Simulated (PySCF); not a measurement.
Si$_{2}$AsH$_{6}$: geometry relaxation

Si$_{2}$AsH$_{6}$, multiplicity 2, computed with PBE0-D3(BJ)/def2-SVP geometry optimisation, gas phase (PySCF 2.14.0).

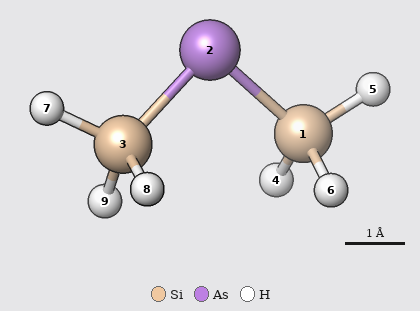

*The structure as given in the input (ball-and-stick view, seen at a tilt; atoms are numbered from 1 in the order of the input).*

Bond lengths as drawn: As–Si 2.30 to 2.31 Å and H–Si 1.46 to 1.50 Å.

## Input file
```
{"job": {"xc": "PBE0", "basis": "def2-SVP", "d3": "d3bj", "grid": 2, "kind": "geom", "shake": 0.01}, "charge": 0, "multiplicity": 2}
Si    -1.125715    -1.082823    -0.745450
As    -0.763035    -0.259618     1.378349
Si     1.064269     1.034779     0.851553
H     -0.015919    -1.898433    -1.249594
H     -2.362527    -1.888582    -0.768575
H     -1.344525     0.009598    -1.748741
H      1.728193     1.516527     2.093153
H      0.753990     2.230021     0.059838
H      2.109517     0.315383     0.120917
```

The first line tells a small driver script what to run in PySCF; the rest is the geometry in Å.

Run on 1 CPU thread, shared host.

Command:
```bash
OMP_NUM_THREADS=1 python <driver script> task.json out
```

## Output
```
step   0  E = -2817.47251023  max force = 0.015756
step   1  E = -2817.47658326  max force = 0.001789
step   2  E = -2817.47668825  max force = 0.000790
step   3  E = -2817.47672184  max force = 0.000282
step   4  E = -2817.47672719  max force = 0.000246
optimisation converged
```

## Trajectory as extended XYZ (Å, eV, eV/Å), 5 frames, from step=0 to step=4
```
9
Properties=species:S:1:pos:R:3:forces:R:3 step=0 energy=-76667.33208
Si   -1.1257   -1.0828   -0.7454   -0.3518   0.3362  -0.7249
As   -0.7630   -0.2596    1.3783   -0.4979  -0.1725   0.8102
Si    1.0643    1.0348    0.8516    0.6336   0.3614   0.2880
H    -0.0159   -1.8984   -1.2496    0.4786  -0.3379  -0.0765
H    -2.3625   -1.8886   -0.7686   -0.2496  -0.2522   0.1284
H    -1.3445    0.0096   -1.7487    0.0663   0.1010   0.0719
H     1.7282    1.5165    2.0932   -0.0903   0.0106   0.2306
H     0.7540    2.2300    0.0598   -0.3362   0.4201  -0.3377
H     2.1095    0.3154    0.1209    0.3475  -0.4669  -0.3900
9
Properties=species:S:1:pos:R:3:forces:R:3 step=1 energy=-76667.44291
Si   -1.1286   -1.0222   -0.7708    0.0260  -0.0920   0.0777
As   -0.7845   -0.2556    1.4394   -0.0126  -0.0114   0.0248
Si    1.1115    1.0300    0.8534   -0.0858  -0.0046  -0.0294
H     0.0408   -1.8508   -1.2114   -0.0433   0.0361  -0.0081
H    -2.3596   -1.8719   -0.7788    0.0276   0.0310  -0.0507
H    -1.3008    0.1194   -1.7198   -0.0045   0.0181  -0.0294
H     1.7390    1.5261    2.1145    0.0426   0.0259  -0.0334
H     0.6767    2.1973    0.0176    0.0545  -0.0360   0.0298
H     2.1048    0.2193    0.0790   -0.0046   0.0329   0.0188
9
Properties=species:S:1:pos:R:3:forces:R:3 step=2 energy=-76667.44577
Si   -1.1257   -1.0229   -0.7623    0.0130  -0.0063   0.0231
As   -0.7891   -0.2636    1.4524   -0.0012  -0.0062   0.0156
Si    1.1024    1.0255    0.8538   -0.0406  -0.0103  -0.0020
H     0.0431   -1.8445   -1.2081   -0.0005   0.0022  -0.0053
H    -2.3567   -1.8677   -0.7978   -0.0037   0.0040  -0.0194
H    -1.2898    0.1265   -1.7065    0.0005   0.0040  -0.0021
H     1.7481    1.5365    2.0996    0.0161   0.0110  -0.0083
H     0.6728    2.1862    0.0122    0.0097   0.0045  -0.0020
H     2.0941    0.2157    0.0798    0.0067  -0.0030   0.0005
9
Properties=species:S:1:pos:R:3:forces:R:3 step=3 energy=-76667.44668
Si   -1.1194   -1.0203   -0.7535   -0.0025   0.0145  -0.0134
As   -0.7917   -0.2738    1.4671    0.0027  -0.0056   0.0082
Si    1.0917    1.0192    0.8520    0.0050   0.0051   0.0015
H     0.0501   -1.8382   -1.2024    0.0063  -0.0072   0.0031
H    -2.3535   -1.8587   -0.8155   -0.0047  -0.0033   0.0000
H    -1.2723    0.1393   -1.6882    0.0029   0.0003   0.0058
H     1.7530    1.5454    2.0835   -0.0023   0.0004   0.0012
H     0.6603    2.1728    0.0024   -0.0076   0.0052  -0.0054
H     2.0810    0.2059    0.0778    0.0001  -0.0092  -0.0009
9
Properties=species:S:1:pos:R:3:forces:R:3 step=4 energy=-76667.44683
Si   -1.1165   -1.0186   -0.7513   -0.0046   0.0096  -0.0127
As   -0.7901   -0.2800    1.4724    0.0026  -0.0060   0.0042
Si    1.0884    1.0171    0.8510    0.0088   0.0081  -0.0008
H     0.0520   -1.8387   -1.1998    0.0021  -0.0047   0.0039
H    -2.3535   -1.8526   -0.8215   -0.0015  -0.0015   0.0021
H    -1.2623    0.1459   -1.6809    0.0027  -0.0006   0.0029
H     1.7528    1.5493    2.0783   -0.0036  -0.0008   0.0017
H     0.6518    2.1669   -0.0018   -0.0051   0.0004  -0.0019
H     2.0767    0.2023    0.0768   -0.0014  -0.0046   0.0006
```

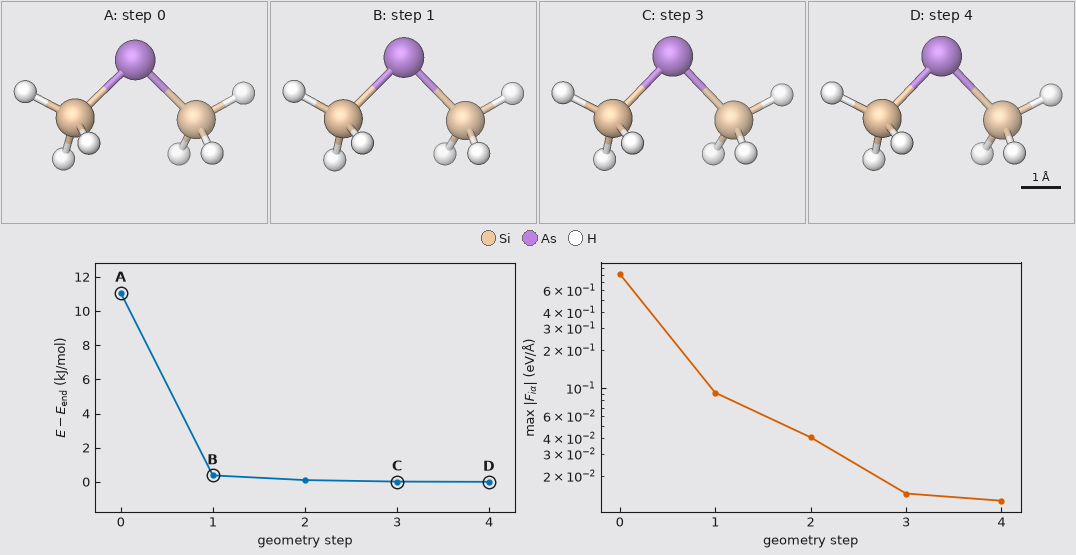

*Frames of the relaxation (ball-and-stick view, seen at a tilt) above the curves, on which the letters mark them (steps are counted from 0).*

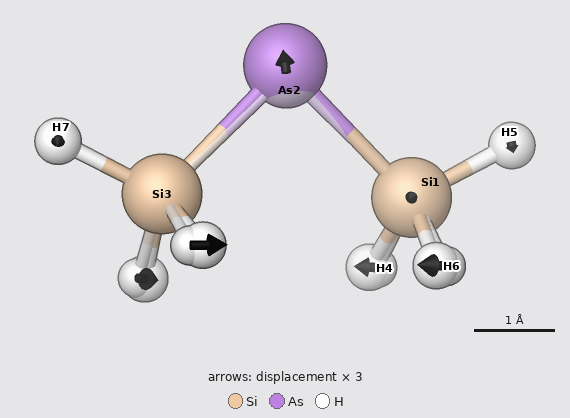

*Start (faint) and end (solid) with the displacements as black arrows, magnified 3 times (ball-and-stick view, seen at a tilt). The two geometries are laid on each other by the best rigid fit.*

After 4 geometry steps the energy has fallen by 11.1 kJ/mol. Largest force component: 0.81 eV/Å at the start, 0.013 eV/Å at the end. H8 moves most after the best rigid fit: 0.16 Å. By element the largest moves are H 0.16 Å, As 0.10 Å, Si 0.04 Å. Among the contacts that change: As2–Si3 2.300 → 2.366 Å, Si1–As2 2.306 → 2.366 Å, Si3–H9 1.464 → 1.497 Å, Si1–H4 1.467 → 1.496 Å. Among the angles that change: Si1–As2–Si3 96.6° → 91.9°, As2–Si3–H8 114.5° → 109.8°, H5–Si1–H6 105.4° → 108.9°. (Atoms are counted from 1 in the order of the input.)

## Summary

```json
{"quantity": "outcome", "value": "converged"}
{"quantity": "total energy", "value": "−2817.476727 hartree"}
{"quantity": "⟨S²⟩", "value": "0.754"}
{"quantity": "dipole moment", "value": "0.42 D"}
{"quantity": "point group", "value": "C1"}
{"quantity": "wall time", "value": "34 s"}
{"quantity": "peak memory", "value": "0.49 GiB"}
```

Hardware used: one thread of Arm Neoverse V2. The machine was shared with other jobs.
